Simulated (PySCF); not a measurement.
# Frequency calculation, with input and output: AlH3

System: AlH3.
Method: RKS PBE0-D4/def2-TZVP, density fitting (PySCF 2.14.0).

The geometry comes from this level: PBE0-D4/def2-TZVP.

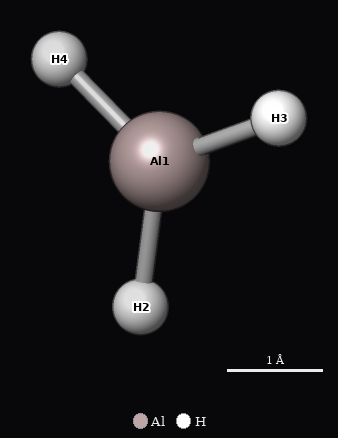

Fig. 1: The structure (ball-and-stick view, seen at a tilt; atoms are numbered from 1 in the order of the input). Sticks mark near contacts.

Input
```python
import json, numpy as np
from pyscf import gto, scf, dft, mp, cc
EV, BOHR = 27.211386245988, 0.529177210903
mol = gto.M(atom="""
Al -1.062661 -0.593192 -0.195092
H -0.950186 -0.723685 1.381239
H -0.441483 -1.713720 -1.129908
H -1.796181 0.657790 -0.836984
""", basis="def2-tzvp", charge=0, spin=0, max_memory=7225, verbose=0)
def mean_field(mol, dm=None):
    mf = dft.RKS(mol, xc="pbe0").density_fit()
    mf.conv_tol = 1e-9; mf.grids.level = 4
    mf.kernel(dm0=dm)
    if not mf.converged: mf = mf.newton().run(mf.mo_coeff, mf.mo_occ)
    assert mf.converged
    return mf
def d4(mol):
    from pyscf.dispersion.dftd4 import DFTD4Dispersion
    real = gto.M(atom=[(mol.atom_pure_symbol(i), mol.atom_coord(i)) for i in range(4)], unit='B', charge=mol.charge, spin=None, basis='def2-svp', verbose=0)
    r = DFTD4Dispersion(real, xc="pbe0", atm=True).get_dispersion(grad=True); return r["energy"], r["gradient"]
def energy_and_gradient(mol, dm=None):
    mf = mean_field(mol, dm); e, g = d4(mol)
    return mf, (mf.e_tot + e) * EV, (mf.nuc_grad_method().kernel()[:4] + g) * EV / BOHR
out = {}
from pyscf.hessian import thermo
mf = mean_field(mol); n = mol.natm; h = mf.Hessian().kernel(); x0 = mol.atom_coords()
for i in range(n):
    for a in range(3):
        g = []
        for s in (1, -1):
            x = x0.copy(); x[i, a] += s * 0.005; g.append(d4(mol.set_geom_(x, unit='B', inplace=False))[1])
        h[i, :, a, :] += (g[0] - g[1]) / 0.01
for i in range(n): h[i, i] -= h[i].sum(0)  # translational sum rule: the analytic Hessian lacks the grid's response
w = thermo.harmonic_analysis(mol, h, imaginary_freq=False)['freq_wavenumber']; r = w[w > 0] * 1.239842e-4; T = [298.15, 498.15, 698.15, 898.15]
print("Vibrations: " + " ".join(f"{a:.2f}" for a in w) + f" cm⁻¹, zero-point energy {r.sum() / 2:.6f} eV")
A = [r.sum() / 2 + 8.617333e-5 * t * np.log(1 - np.exp(-r / 8.617333e-5 / t)).sum() for t in T]
out.update(energy=(mf.e_tot + d4(mol)[0]) * EV, converged=True, hessian=(h.transpose(0, 2, 1, 3).reshape(3 * n, -1) * EV / BOHR**2).round(5).tolist(), temperatures=T, free_energy=A)
out['s2'] = mf.spin_square()[0]; out['nelec'] = mol.nelec
print(f"Total energy {out['energy']:.6f} eV, <S^2> {out['s2']:.4f}")
json.dump(out, open("out.json", "w"), default=float)
```

Run on 4 threads of Intel Xeon, 31 GiB of memory available, shared host.

Launch command:
```bash
OMP_NUM_THREADS=4 python run.py
```

The program's output
```
Vibrations: 703.61 788.34 788.55 1924.57 1933.17 1933.89 cm⁻¹, zero-point energy 0.500408 eV
Total energy -6641.744964 eV, <S^2> 0.0000
```

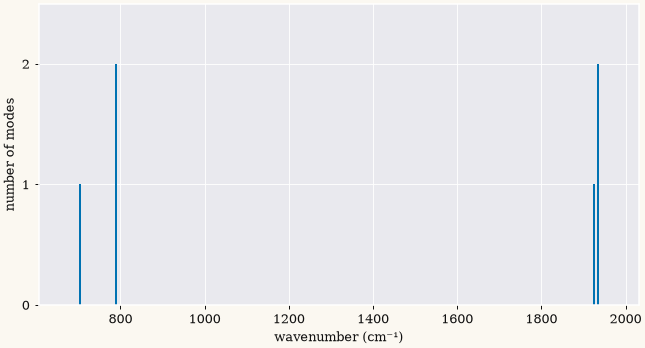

Fig. 2: Harmonic vibrational wavenumbers from the force constants; neighbouring modes closer than 6 cm⁻¹ are counted in one stick. 6 modes from 704 to 1934 cm⁻¹, none imaginary.

Results in brief

```csv
quantity,value
outcome,converged
total energy,−6641.7450 eV
wall time,8 s (CPU time 26 s)
peak memory,0.78 GiB
```
